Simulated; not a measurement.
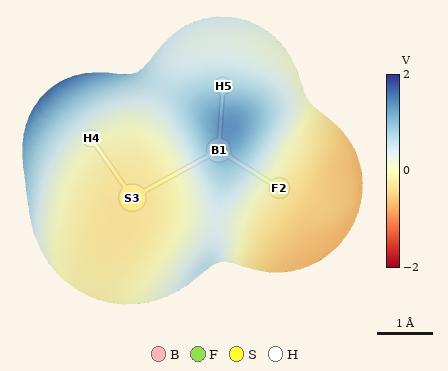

*BFH₂S (SMILES FBS). The electrostatic potential painted on the density surface at 0.002 e/bohr³, seen at a tilt; the colour scale runs from red (negative) to blue (positive).*

Geometry: PBE0-D3(BJ)/def2-SVP.

The calculation used isolated molecule in a Gaussian basis; Kohn-Sham density functional theory, functional PBE0.

Input

```
crystal:
  periodic: [false, false, false]
  atoms:
    - {symbol: B, position_ang: [-0.474701, -0.899524, 0.053512]}
    - {symbol: F, position_ang: [-1.491619, -1.102706, -0.765987]}
    - {symbol: S, position_ang: [0.481971, 0.607356, -0.148925]}
    - {symbol: H, position_ang: [1.335448, 0.342045, 0.861557]}
    - {symbol: H, position_ang: [-0.223909, -1.721051, 0.900505]}
basis:
  gaussian:
    orbitals: def2-TZVPD
output:
  forces: true
  orbitals: {seedname: orbitals}
hamiltonian:
  xc: {name: PBE0}
```

Run with:

```sh
dft run input.yaml --threads 1 --pin off --max-ram 2610MiB --events-out events.jsonl --progress --plain --runs-dir runs
```

**Describe the electrostatic potential map.**

The most negative region (about −0.7 V) lies over F2, the most positive (about +1.7 V) over H4.

Time and hardware: the run behind this (5 atoms in its input) took 7.2 s (wall time) on one thread of Intel Xeon at 2.5 GHz (Skylake/Cascade Lake). The host was shared, and the program was a development build.
